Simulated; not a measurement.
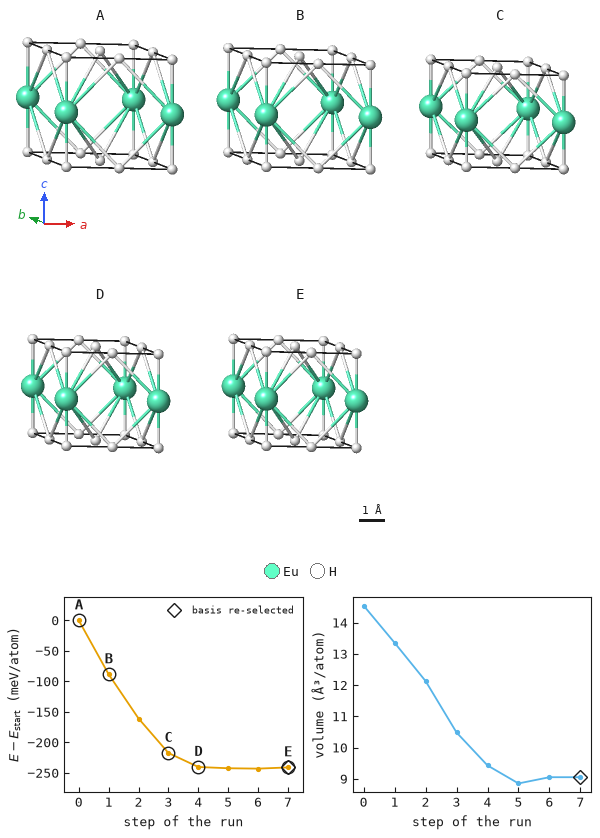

Frames of a relaxation of a crystal of EuH4 (a generated structure, set up in P6/mmm) (coarse preliminary run), marked on the history of the run. Style: ball-and-stick. Shown: the cell of the calculation, slightly off an axis.

The calculation used an electronic-structure code, DFT PBE, scalar-relativistic, plane waves, PAW.

Input
```yaml
crystal:
  lattice:
    - [4.32994053, 0.0, 0.0]
    - [-2.16497027, 3.7498385, 0.0]
    - [0.0, 0.0, 4.47961755]
  atoms:
    - { symbol: Eu, position: [0.0, 0.0, 0.5], spin: 7.0 }
    - { symbol: H, position: [0.5, 0.0, 0.0] }
    - { symbol: H, position: [0.0, 0.5, 0.0] }
    - { symbol: H, position: [0.5, 0.5, 0.0] }
    - { symbol: H, position: [0.0, 0.0, 0.0] }
basis:
  ecutwfc: 420
kpoints:
  mp_grid: { grid: [6, 6, 4] }
hamiltonian:
  xc: pbe
scf:
  occupations: { method: gaussian, width: 0.1 }
  lower_state_search: "off"
output:
  forces: true
  stress: true
  eigenvalues: true
  populations: true
magnetization:
  spin_polarized: true
relax:
  adjacent_minimum: "off"
  f_tol: 0.04
  max_steps: 70
  cell: { stress_tol: 0.4 }
```

Launched with:
```bash
dft run input.yaml --threads 1 --pin off --max-ram 2560MiB --backend cpu --events-out ev --progress --plain --runs-dir out
```

What happens along the run?

No atom moves by more than 0.005 Å relative to the cell. Cell: a = b 4.330 → 3.683 Å (−14.9 %), c 4.480 → 3.854 Å (−14.0 %). Volume −37.8 %. Some distances before and after: Eu1–H2 3.115 → 2.665 Å, Eu1–H5 2.240 → 1.927 Å. The space group stays P6/mmm (No. 191). Over 6 accepted moves (7 points after the start) the energy falls by 241 meV per atom. All forces vanish by symmetry, so only the cell relaxes. Pressure: −9.66 GPa at the start and −0.20 GPa at the end. At 1 point the geometry stayed and the basis and grid were re-selected for the new cell (energy shift of 2.0 meV per atom at most each time). Cost: 18 s on 1 thread of Intel(R) Xeon(R) 6975P-C (Granite Rapids) (shared host), peak memory 0.39 GiB. Energy changes below include the shifts from bases selected anew. From step 0 to 1: volume −8.2 %, energy −88.4 meV per atom. From step 1 to 3: volume −21.5 %, energy −129 meV per atom. From step 3 to 4: volume −10.1 %, energy −22.9 meV per atom. From step 4 to 7: volume −4.0 %, energy −0.7 meV per atom.

```csv
step,"E − E(0), meV/atom","pressure, GPa","volume, Å³/atom",note
0,0.00,-9.66,14.547,
1,-88.38,-8.79,13.358,
2,-160.75,-7.01,12.133,
3,-217.25,-3.06,10.487,
4,-240.19,-0.99,9.432,
5,-242.25,0.68,8.855,
6,-242.86,0.02,9.055,
7,-240.90,-0.20,9.055,"same geometry, new basis"
```

Limits of the set-up: 4f states are treated without a Hubbard U.
